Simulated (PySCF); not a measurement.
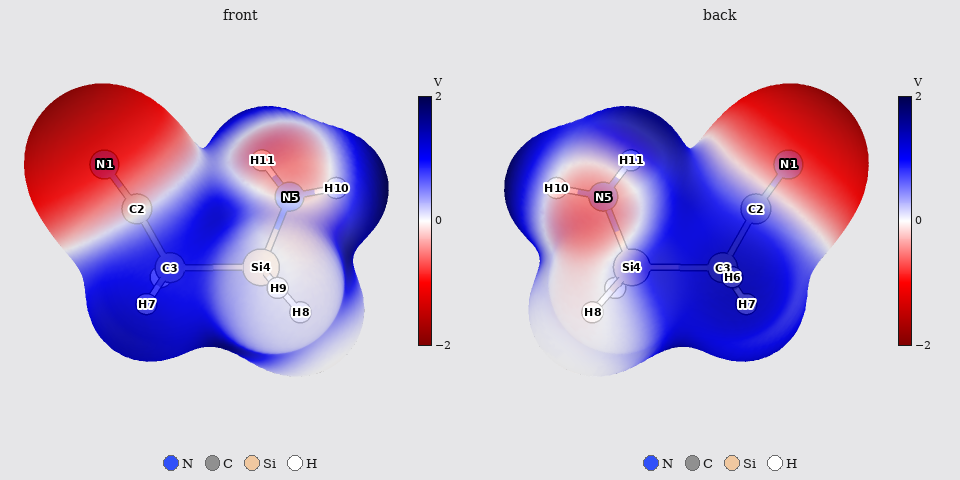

Figure 1: C$_{2}$H$_{6}$N$_{2}$Si. The electrostatic potential painted on the density surface at 0.002 e/bohr³, seen from the front and from behind; red is negative and blue positive.

Geometry: GFN2-xTB, MD frame at 250 fs, 300 K.

These are results of PBE0/pcSseg-1, SCF density, gas phase, non-relativistic in PySCF 2.14.0, not measurements.

```tsv
atom	x (Å)	y (Å)	z (Å)
N	-1.3027	2.4722	-0.9047
C	-1.2012	1.3624	-0.5163
C	-1.2275	-0.0629	-0.1724
Si	0.3687	-0.7864	0.7010
N	1.7388	-0.0499	0.0173
H	-1.3578	-0.5938	-1.1667
H	-2.1396	-0.2182	0.4252
H	0.6903	-2.2910	0.4458
H	0.2458	-0.7053	2.2093
H	2.6631	-0.3035	0.3569
H	1.6940	0.6883	-0.6946
```

**Where is the surface potential most negative and most positive?**

The most negative region (about −1.8 V) lies over N1, the most positive (about +1.9 V) over H10. N1 is a likely acceptor of a hydrogen bond.

**What dipole moment does the calculation give?**

Its dipole moment is 3.22 D.

Run time: the PBE0/pcSseg-1 NMR shielding run behind this (11 atoms in its input) needed 36 s of wall time on one thread (processor not recorded).
